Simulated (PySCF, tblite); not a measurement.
# C3H11AsBN: geometry, infrared bands and NMR shifts

Wanted: the infrared bands and NMR shifts of C3H11AsBN (`C=C[B@@H-](N)[AsH2+]C`), by calculation.

Computed with tblite 0.8.0 and PySCF 2.14.0, with density-fitted response routines of our own, on a single molecule in the gas phase. Atoms are numbered from 0 throughout.

**1. Starting geometry**

17 atoms, charge 0, multiplicity 1; geometry from: force field or distance geometry start.

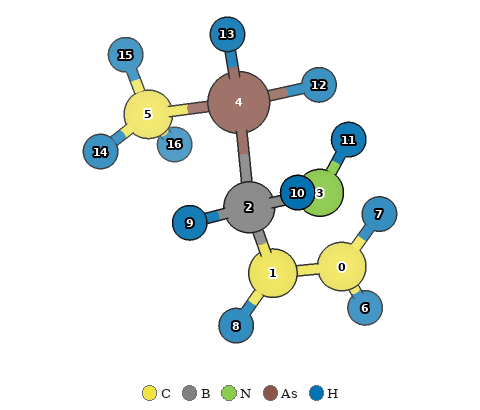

As it starts; carbon yellow, boron grey, nitrogen green, arsenic brown, hydrogen blue, atoms numbered.

**2. Relaxing the molecule with GFN2-xTB**

The job: settings as JSON, then the geometry in Å.

```
{"job": {"kind": "relax", "xc": "GFN2-xTB", "basis": "xTB"}, "charge": 0, "multiplicity": 1}
C      1.961200    -0.840200    -0.460700
C      1.316900    -0.656500     0.670600
B      0.400400     0.596200     0.808600
N      1.184200     1.861000     0.365600
As    -1.093700     0.378600    -0.591200
C     -2.173700    -1.185700    -0.084900
H      2.623400    -1.658300    -0.683700
H      1.813800    -0.102000    -1.267000
H      1.475200    -1.384100     1.468800
H     -0.034300     0.738900     1.910800
H      1.047900     2.596300     1.083500
H      0.865800     2.180800    -0.564600
H     -0.465500     0.196600    -2.026000
H     -1.891900     1.700400    -0.610600
H     -2.235800    -1.276200     1.019100
H     -3.171200    -1.074200    -0.519100
H     -1.629600    -2.059500    -0.529100
```

Launch:

```bash
$ OMP_NUM_THREADS=1 python probes_run.py task.json out
```

One launch serves the whole session: the jobs run in the order shown.

The program printed:

```text
step      E/eV     max force
  0    -501.98837    1.370
  1    -502.14418    1.253
  2    -502.33073    1.249
  3    -502.44135    1.021
  4    -502.54802    0.727
  5    -502.60046    0.521
  6    -502.63332    0.531
  7    -502.67164    0.699
  8    -502.71209    0.685
  9    -502.75883    0.523
 10    -502.81223    0.607
 11    -502.88937    1.352
 12    -503.00319    2.414
 13    -503.16960    2.127
 14    -503.39366    1.189
 15    -503.49337    0.761
 16    -503.55359    0.896
 17    -503.61678    0.736
 18    -503.68986    0.750
 19    -503.73594    0.579
 20    -503.78055    0.572
 21    -503.80926    0.418
 22    -503.82649    0.324
 23    -503.83921    0.290
 24    -503.85244    0.291
 25    -503.86459    0.300
 26    -503.87543    0.244
 27    -503.88490    0.227
 28    -503.89418    0.244
 29    -503.90223    0.261
 30    -503.90823    0.225
 31    -503.91235    0.144
 32    -503.91575    0.132
 33    -503.91966    0.168
 34    -503.92454    0.208
 35    -503.92978    0.221
 36    -503.93458    0.168
 37    -503.93883    0.156
 38    -503.94284    0.147
 39    -503.94692    0.171
 40    -503.95047    0.120
 41    -503.95278    0.106
 42    -503.95444    0.128
 43    -503.95643    0.141
 44    -503.95904    0.147
 45    -503.96155    0.157
 46    -503.96325    0.100
 47    -503.96439    0.093
 48    -503.96568    0.091
 49    -503.96763    0.134
 50    -503.97011    0.169
 51    -503.97245    0.122
 52    -503.97417    0.101
 53    -503.97555    0.088
 54    -503.97701    0.139
 55    -503.97855    0.157
 56    -503.97999    0.114
 57    -503.98126    0.105
 58    -503.98260    0.111
 59    -503.98435    0.130
 60    -503.98700    0.151
 61    -503.99043    0.160
 62    -503.99444    0.188
 63    -503.99819    0.163
 64    -504.00106    0.146
 65    -504.00298    0.160
 66    -504.00476    0.114
 67    -504.00608    0.078
 68    -504.00668    0.078
 69    -504.00707    0.060
 70    -504.00745    0.038
 71    -504.00781    0.045
 72    -504.00817    0.045
 73    -504.00859    0.051
 74    -504.00915    0.060
 75    -504.00992    0.081
 76    -504.01100    0.091
 77    -504.01242    0.094
 78    -504.01401    0.099
 79    -504.01556    0.104
 80    -504.01714    0.107
 81    -504.01922    0.113
 82    -504.02249    0.150
 83    -504.02698    0.180
 84    -504.03116    0.150
 85    -504.03401    0.116
 86    -504.03565    0.116
 87    -504.03729    0.116
 88    -504.03911    0.093
 89    -504.04297    0.092
 90    -504.04406    0.105
 91    -504.04652    0.111
 92    -504.04875    0.107
 93    -504.05076    0.102
 94    -504.05194    0.083
 95    -504.05308    0.063
 96    -504.05396    0.051
 97    -504.05453    0.049
 98    -504.05509    0.052
 99    -504.05596    0.065
100    -504.05696    0.065
101    -504.05796    0.074
102    -504.05875    0.074
103    -504.05948    0.064
104    -504.06027    0.065
105    -504.06097    0.052
106    -504.06133    0.039
107    -504.06150    0.037
108    -504.06166    0.035
109    -504.06188    0.035
110    -504.06223    0.045
111    -504.06276    0.055
112    -504.06348    0.047
113    -504.06416    0.043
114    -504.06459    0.039
115    -504.06482    0.036
116    -504.06501    0.035
117    -504.06529    0.037
118    -504.06570    0.052
119    -504.06632    0.063
120    -504.06720    0.076
121    -504.06828    0.087
122    -504.06941    0.080
123    -504.07041    0.081
124    -504.07142    0.083
125    -504.07263    0.082
126    -504.07392    0.079
127    -504.07500    0.063
128    -504.07578    0.055
129    -504.07642    0.061
130    -504.07708    0.064
131    -504.07741    0.057
132    -504.07771    0.072
133    -504.07791    0.032
134    -504.07810    0.030
135    -504.07821    0.021
136    -504.07831    0.019
137    -504.07840    0.021
138    -504.07855    0.035
139    -504.07880    0.046
140    -504.07917    0.057
141    -504.07962    0.065
142    -504.08008    0.062
143    -504.08051    0.091
144    -504.08099    0.098
145    -504.08158    0.074
146    -504.08231    0.097
147    -504.08298    0.081
148    -504.08415    0.146
149    -504.08551    0.143
150    -504.08815    0.120
151    -504.08896    0.100
152    -504.09029    0.076
153    -504.09137    0.080
154    -504.09221    0.063
155    -504.09288    0.056
156    -504.09325    0.033
157    -504.09358    0.036
158    -504.09375    0.028
159    -504.09386    0.026
160    -504.09391    0.017
161    -504.09395    0.015
162    -504.09399    0.016
163    -504.09403    0.014
164    -504.09405    0.014
165    -504.09407    0.013
166    -504.09409    0.011
167    -504.09411    0.011
168    -504.09415    0.015
169    -504.09421    0.022
170    -504.09430    0.027
171    -504.09442    0.027
172    -504.09455    0.024
173    -504.09467    0.023
174    -504.09481    0.034
175    -504.09502    0.040
176    -504.09539    0.046
177    -504.09573    0.048
178    -504.09613    0.047
179    -504.09640    0.035
180    -504.09659    0.036
181    -504.09676    0.028
182    -504.09693    0.026
183    -504.09703    0.024
184    -504.09711    0.020
185    -504.09717    0.019
186    -504.09722    0.022
187    -504.09727    0.017
188    -504.09731    0.016
189    -504.09734    0.011
190    -504.09736    0.012
191    -504.09737    0.008
```

Relaxation path: (not every step is listed)

```
step  energy from step 0 (eV)  largest force (eV/Å)
   0                   0.0000                1.3702
   1                  -0.1558                1.2533
   2                  -0.3424                1.2487
   3                  -0.4530                1.0208
   4                  -0.5597                0.7267
   5                  -0.6121                0.5207
   6                  -0.6450                0.5309
   7                  -0.6833                0.6987
   8                  -0.7237                0.6851
  25                  -1.8762                0.2998
  42                  -1.9661                0.1278
  59                  -1.9960                0.1303
  76                  -2.0226                0.0913
  93                  -2.0624                0.1023
 110                  -2.0739                0.0450
 127                  -2.0866                0.0631
 144                  -2.0926                0.0983
 161                  -2.1056                0.0151
 178                  -2.1078                0.0468
 186                  -2.1089                0.0218
 187                  -2.1089                0.0170
 188                  -2.1089                0.0155
 189                  -2.1090                0.0110
 190                  -2.1090                0.0121
 191                  -2.1090                0.0081
```

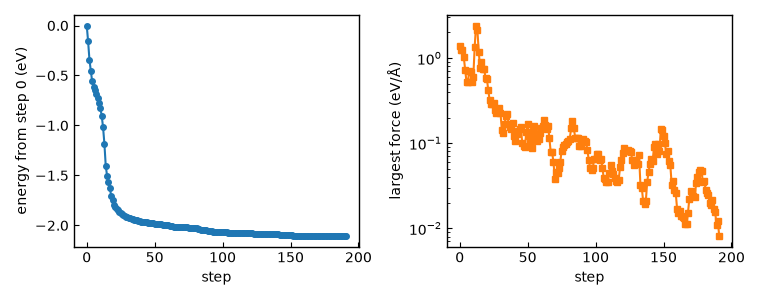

Energy and force, step by step.

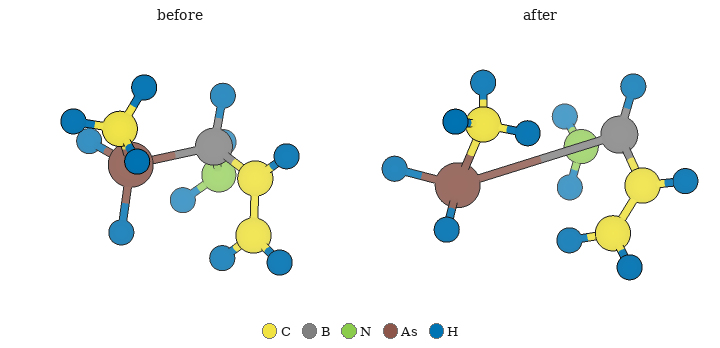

The geometry before (left) and after (right).

Close pairs (by a distance rule), those that changed most:

```
   bond  before (Å)  after (Å)  change (Å)
 B2–As4       2.059      3.929      +1.870
  B2–N3       1.553      1.382      -0.170
As4–H12       1.577      1.503      -0.074
As4–H13       1.544      1.503      -0.041
 C5–H16       1.121      1.089      -0.032
 N3–H10       1.037      1.007      -0.030
 N3–H11       1.034      1.009      -0.025
 C5–H14       1.109      1.090      -0.020
```

The next job starts from the end point, and lists it.

**3. Harmonic vibrations with GFN2-xTB**

The job: settings as JSON, then the geometry in Å.

```
{"job": {"kind": "ir", "xc": "GFN2-xTB", "basis": "xTB"}, "charge": 0, "multiplicity": 1}
C      1.873053    -0.938254    -0.547254
C      1.918417    -0.695055     0.756773
B      1.084878     0.409861     1.487069
N      0.772210     1.578019     0.817963
As    -1.440468     0.697252    -1.509428
C     -2.006449    -0.490901    -0.050762
H      2.439419    -1.726154    -1.021667
H      1.237524    -0.357521    -1.209243
H      2.557982    -1.333015     1.359365
H      0.712506     0.264223     2.590844
H      0.253524     2.342223     1.218535
H      1.115258     1.777129    -0.109428
H     -1.371154    -0.390646    -2.543775
H     -2.837865     1.004395    -1.971270
H     -2.389493     0.107368     0.775483
H     -2.779468    -1.187317    -0.369212
H     -1.146872    -1.049577     0.316098
```

The program printed:

```text
mode    cm-1     km/mol
  1      41.8      2.06
  2      49.5      1.68
  3      69.5      0.30
  4      73.9      1.14
  5      88.0      0.98
  6     105.9      0.48
  7     154.5      5.03
  8     211.4      0.07
  9     237.0      1.78
 10     376.0      0.64
 11     537.7      2.69
 12     577.9     68.95
 13     605.9    172.99
 14     644.1    134.09
 15     654.4      0.81
 16     692.8      6.76
 17     798.9     10.36
 18     819.3     31.40
 19     887.2     86.89
 20     904.5      8.69
 21     911.5     72.16
 22     923.4     20.61
 23    1012.4      6.77
 24    1025.4    143.03
 25    1036.9     16.82
 26    1087.0     52.59
 27    1286.5      4.92
 28    1316.8      3.38
 29    1359.6    102.36
 30    1416.3     17.44
 31    1455.5      0.44
 32    1466.3      1.44
 33    1524.5     84.66
 34    1663.9     11.30
 35    1917.2    956.98
 36    1928.4    550.31
 37    2602.3    171.50
 38    2985.6     41.74
 39    2991.7     61.64
 40    2995.6     16.67
 41    3000.8     45.26
 42    3015.4     92.14
 43    3071.6     71.12
 44    3447.6      2.66
 45    3497.1      0.24
```

Which atoms move in the most intense modes:

```
cm⁻¹  km/mol                        atoms
 606   173.0  H10 60 %, N3 13 %, H11 13 %
 644   134.1   H11 45 %, B2 17 %, C1 13 %
1025   143.0           H12 47 %, H13 46 %
1360   102.4   B2 53 %, N3 13 %, H10 12 %
1917   957.0           H13 66 %, H12 33 %
1928   550.3           H12 66 %, H13 33 %
2602   171.5                      H9 92 %
3015    92.1                      H8 88 %
```

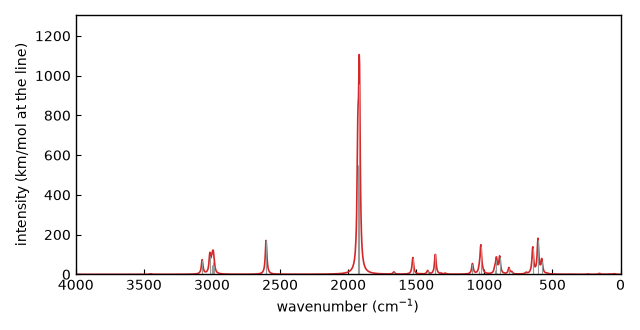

The infrared spectrum from these modes, unscaled. Lines are broadened to a width of 14 cm⁻¹ (Lorentzian).

The optimised geometry no longer has the bonds of the starting formula, so what follows describes that rearranged structure.

**4. Nuclear shieldings: PBE0/pcSseg-1**

The job, as its differences from that of step 3:

```diff
@@ -1,2 +1,2 @@
-{"job": {"kind": "ir", "xc": "GFN2-xTB", "basis": "xTB"}, "charge": 0, "multiplicity": 1}
+{"job": {"kind": "nmr", "xc": "PBE0", "basis": "pcSseg-1"}, "charge": 0, "multiplicity": 1}
 C      1.873053    -0.938254    -0.547254
```

Method: GIAO PBE0/pcSseg-1 NMR shielding, non-relativistic, gas phase.

The program printed:

```text
coarse grid: 60368 points
cycle   1  E = -2435.5628196267  dE = -5.773e-01  |g| = 8.122e-01  |ddm| = 3.510e+00
cycle   2  E = -2435.5450126254  dE =  1.781e-02  |g| = 7.245e-01  |ddm| = 8.742e-01
cycle   3  E = -2435.6282271400  dE = -8.321e-02  |g| = 1.511e-01  |ddm| = 5.982e-01
cycle   4  E = -2435.6332095011  dE = -4.982e-03  |g| = 5.305e-02  |ddm| = 1.423e-01
cycle   5  E = -2435.6338243529  dE = -6.149e-04  |g| = 1.139e-02  |ddm| = 4.173e-02
cycle   6  E = -2435.6338583999  dE = -3.405e-05  |g| = 3.453e-03  |ddm| = 1.211e-02
cycle   7  E = -2435.6338612976  dE = -2.898e-06  |g| = 8.464e-04  |ddm| = 3.347e-03
final grid: 127992 points
cycle   8  E = -2435.6338176831  dE =  8.198e-08  |g| = 1.197e-03  |ddm| = 2.423e-03
cycle   9  E = -2435.6338172871  dE =  3.960e-07  |g| = 1.798e-03  |ddm| = 2.267e-03
cycle  10  E = -2435.6338180144  dE = -7.273e-07  |g| = 1.488e-04  |ddm| = 1.273e-03
cycle  11  E = -2435.6338180203  dE = -5.823e-09  |g| = 2.737e-05  |ddm| = 1.491e-04
cycle  12  E = -2435.6338180204  dE = -1.355e-10  |g| = 8.523e-06  |ddm| = 2.290e-05
converged SCF energy = -2435.6338180204

GIAO shielding tensors (ppm)
atom      isotropic    diamagn.    paramagn.     s11        s22        s33       span
  0 C       51.630     257.596    -205.966    -65.268     53.105    167.053    232.321
  1 C       36.448     258.853    -222.404    -89.498     23.820    175.023    264.520
  2 B       66.550     195.308    -128.758     30.609     45.986    123.054     92.445
  3 N      143.691     319.121    -175.430     42.581    167.273    221.218    178.637
  4 As    1769.871    2876.641   -1106.770   1603.055   1749.352   1957.206    354.151
  5 C      188.041     250.479     -62.437    179.157    191.001    193.965     14.808
  6 H       25.649      29.873      -4.223     24.273     24.895     27.780      3.507
  7 H       25.428      35.192      -9.764     22.388     26.304     27.592      5.204
  8 H       24.879      30.174      -5.295     22.502     25.035     27.100      4.597
  9 H       26.821      31.045      -4.224     25.045     26.209     29.209      4.164
 10 H       27.397      31.119      -3.721     23.681     25.317     33.194      9.514
 11 H       26.980      32.643      -5.663     23.542     26.449     30.949      7.408
 12 H       28.804      30.551      -1.747     22.032     23.896     40.483     18.451
 13 H       28.788      29.562      -0.773     21.407     23.909     41.049     19.643
 14 H       31.231      31.421      -0.189     26.899     27.641     39.153     12.255
 15 H       30.233      29.833       0.399     23.339     27.880     39.480     16.141
 16 H       31.000      33.623      -2.623     25.065     29.397     38.537     13.472
```

Wall time 69 s (1 thread of Arm Neoverse N1, shared host); peak memory 0.96 GiB.

Shifts follow as δ = σ(reference) − σ, with reference shieldings (ppm) from runs at the same level and on the same kind of geometry: 1H TMS 31.72, 13C TMS 186.9, 15N NH3 267.7, 11B BF3·OEt2 100.1, 75As AsH3 1989. The references are single molecules in the gas phase, so shifts against H2O, NH3, PH3, H3PO4 or CFCl3 are not on the usual liquid scales and can be off by tens of ppm. Shifts against hydride references such as AlH4− lie on their own scale. Each atom is listed at this fixed geometry, with no averaging over motion; a spectrum would average atoms that exchange fast.

```
atoms  σ (ppm)  δ (ppm)
   C1     36.4    150.5
   C0     51.6    135.3
   C5    188.0     -1.1
   H8    24.88     6.84
   H7    25.43     6.29
   H6    25.65     6.07
   H9    26.82     4.90
  H11    26.98     4.74
  H10    27.40     4.32
  H13    28.79     2.93
  H12    28.80     2.91
  H15    30.23     1.48
  H16    31.00     0.72
  H14    31.23     0.49
   B2     66.5     33.5
   N3    143.7    124.0
  As4     1770      219
```

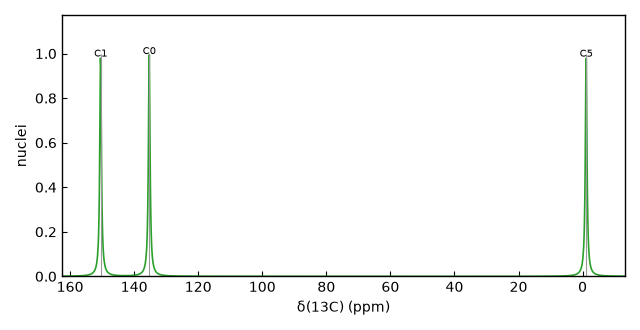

13C lines at the computed shifts, without couplings. Lines are broadened to a width of 0.61 ppm (Lorentzian).

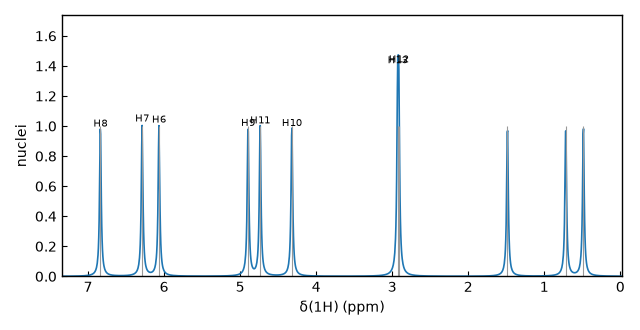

1H lines at the computed shifts, without couplings. Lines are broadened to a width of 0.03 ppm (Lorentzian).

Charges from the same density, by scheme (e):

```
atoms  Mulliken    IAO  Hirshfeld  ESP fit
   C0     -0.19  -0.28      -0.09    -0.22
   C1     -0.40  -0.27      -0.11    -0.28
   B2      0.31   0.10       0.12     0.35
   N3     -0.43  -0.51      -0.22    -0.71
  As4     -0.12   0.21       0.14    -0.15
   C5     -0.43  -0.60      -0.17    -0.05
```

IAO charges:

C0 -0.28; C1 -0.27; B2 0.10; N3 -0.51; As4 0.21; C5 -0.60; H6 0.15; H7 0.13; H8 0.15; H9 0.00; H10 0.27; H11 0.27; H12 -0.04; H13 -0.04; H14 0.15; H15 0.15; H16 0.16

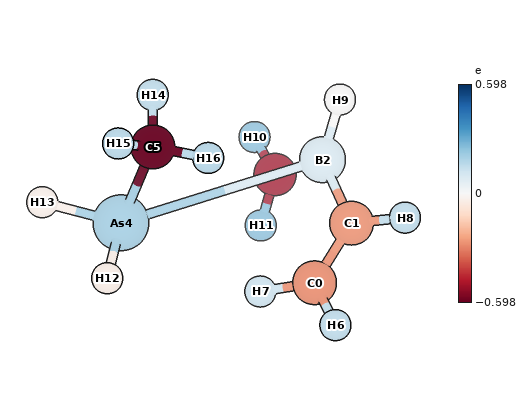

IAO charges, as colours on the atoms.

Mayer bond orders: C0–C1 1.98, C1–B2 0.96, B2–N3 1.39, B2–As4 -0.01, As4–C5 1.04.

The fields below are evaluated on a grid from the run's orbitals.

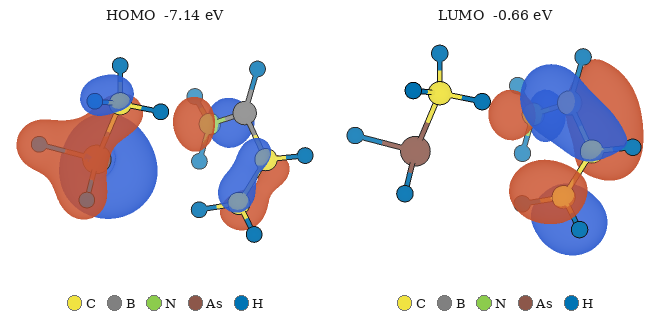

Frontier orbitals at PBE0/pcSseg-1; each surface holds 70 % of the orbital's density, blue and red mark the sign.

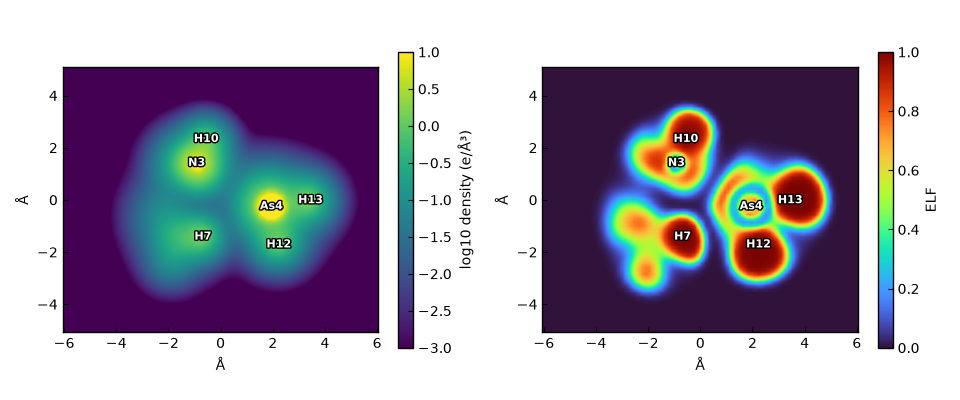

Density (left) and ELF (right) in a plane through or near 6 of the atoms.

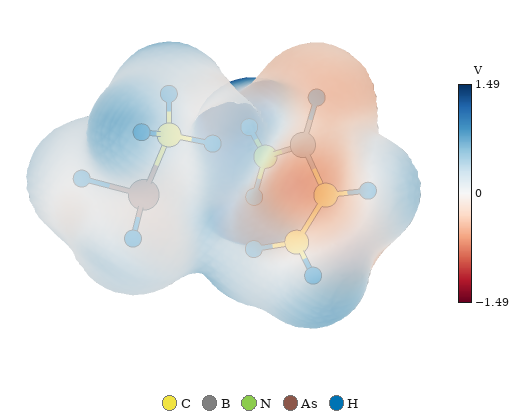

Electrostatic potential on the surface of density 0.002 e/bohr³; red is low, blue high. It runs from -0.64 V near C1 to 1.49 V near H10.

**5. Outcome**

```
                                   quantity                                                                 value
  strongest single infrared mode (GFN2-xTB)                                                 1917 cm⁻¹, 957 km/mol
               zero-point energy (GFN2-xTB)                                                         82.2 kcal/mol
     13C shifts against TMS (PBE0/pcSseg-1)                                                150.5, 135.3, -1.1 ppm
      1H shifts against TMS (PBE0/pcSseg-1)  6.84, 6.29, 6.07, 4.90, 4.74, 4.32, 2.93, 2.91, 1.48, 0.72, 0.49 ppm
11B shifts against BF3·OEt2 (PBE0/pcSseg-1)                                                              33.5 ppm
     15N shifts against NH3 (PBE0/pcSseg-1)                                                             124.0 ppm
   75As shifts against AsH3 (PBE0/pcSseg-1)                                                               219 ppm
      surface potential, least and greatest                                                    -0.64 V and 1.49 V
```

Relaxing lowered the energy by 2.109 eV in 191 steps; the close pair that moved most is B2–As4, from 2.059 to 3.929 Å. No mode is imaginary among the 45: a minimum at this level. The strongest single mode, at 1917 cm⁻¹, moves mainly H13 and H12. GFN2-xTB is a fitted tight-binding method: band positions and strengths are rough. Its intensities can rank the bands wrongly. The structure rearranged or came apart on optimisation; the results belong to the end geometry, not to the formula as drawn. Shifts at one fixed geometry are not the observed spectrum, which averages over the motion. At PBE0/pcSseg-1: Shielding is most anisotropic at As4 (span 354 ppm, paramagnetic term -1107 ppm). By nearest atom (PBE0/pcSseg-1), the HOMO sits on As4 46 %; N3 10 % and the LUMO on C0 23 %; B2 22 %. Spin-orbit coupling is left out, which matters for shieldings and couplings at and beside the heavy atoms.
